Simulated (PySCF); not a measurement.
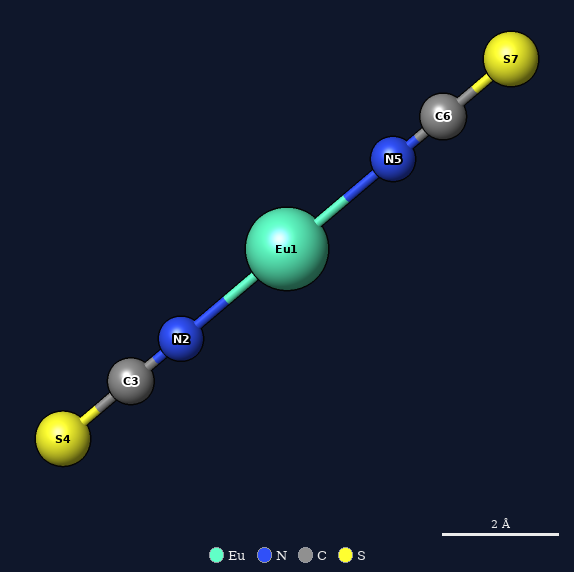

This is the input geometry for a relaxation of EuC2N2S2. A ball-and-stick model, seen from a free direction.

Method: RKS BP86, Eu lcecp-0-SVP with ECP53, N def2-SVP, C def2-SVP, S def2-SVP; non-relativistic Hamiltonian with scalar-relativistic core potentials; density fitting in PySCF.

The input:
```
mol = gto.M(atom='''
Eu     0.00000     0.00000     0.00000
N      0.00000     0.00000     2.51570
C      0.00000     0.00000     3.70560
S      0.00000     0.00000     5.31560
N      0.00000     0.00000    -2.51570
C      0.00000     0.00000    -3.70560
S      0.00000     0.00000    -5.31560''',
    basis={'Eu': 'lcecp-0-SVP', 'N': 'def2-SVP', 'C': 'def2-SVP', 'S': 'def2-SVP'},
    ecp={'Eu': 'lcecp-0-SVP'},
    charge=0, spin=0)
mf = dft.RKS(mol, xc='B88,P86')
mf.grids.atom_grid = (50, 194)  # f atoms: at least (60, 302), unpruned
mf = mf.density_fit()  # Eu AutoAux, N def2-universal-JKFIT, C def2-universal-JKFIT, S def2-universal-JKFIT
mf.conv_tol = 1e-08; mf.max_cycle = 55
mf.kernel(dm0)
# quasi-Newton relaxation in Cartesian coordinates to a largest gradient under 0.00045 Eh/bohr, steps kept in the point group
```

Command:
```bash
OMP_NUM_THREADS=2 python run.py
```

What does the optimiser find from here?

The largest moves after the best rigid fit, 0.14 Å, are those of N2 and N5. By element the largest moves are N 0.14 Å, S 0.12 Å, C 0.11 Å. Eu stays in place. Some distances before and after: Eu1–N2 2.516 → 2.381 Å, N2–C3 1.190 → 1.216 Å, C3–S4 1.610 → 1.604 Å. Over 4 geometry steps the energy falls by 21.2 kJ/mol. Largest force component: 3.4 eV/Å at the start, 0.0036 eV/Å at the end.

History of the run:

```json
{"step": "0", "E − E(0), kJ/mol": "0.00", "largest force component, eV/Å": "3.3629"}
{"step": "1", "E − E(0), kJ/mol": "-12.21", "largest force component, eV/Å": "1.5102"}
{"step": "2", "E − E(0), kJ/mol": "-18.96", "largest force component, eV/Å": "0.6148"}
{"step": "3", "E − E(0), kJ/mol": "-21.18", "largest force component, eV/Å": "0.0543"}
{"step": "4", "E − E(0), kJ/mol": "-21.19", "largest force component, eV/Å": "0.0036"}
```

Final geometry:

```xyz
7

Eu    0.0000    0.0000    0.0000
N     0.0000    0.0000    2.3806
C     0.0000    0.0000    3.5965
S     0.0000    0.0000    5.2004
N     0.0000    0.0000   -2.3806
C     0.0000    0.0000   -3.5965
S     0.0000    0.0000   -5.2004
```

After the run, drawn alike:

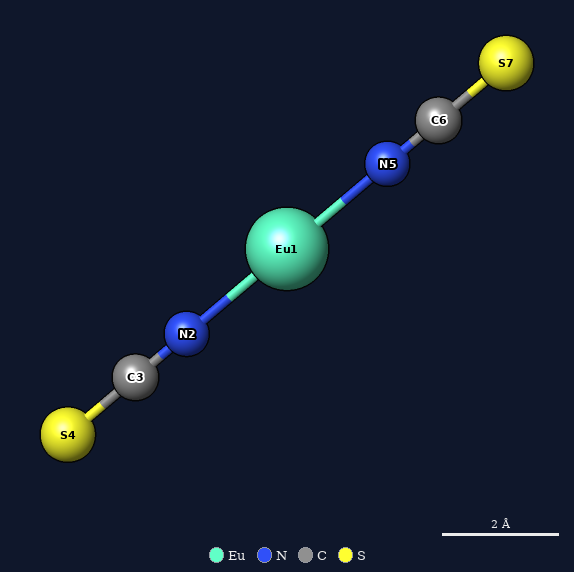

Timing: the PySCF run behind this (7 atoms in its input) took 22 s of wall time on 2 threads of Arm Neoverse V2. The host was shared, so the time is rough.
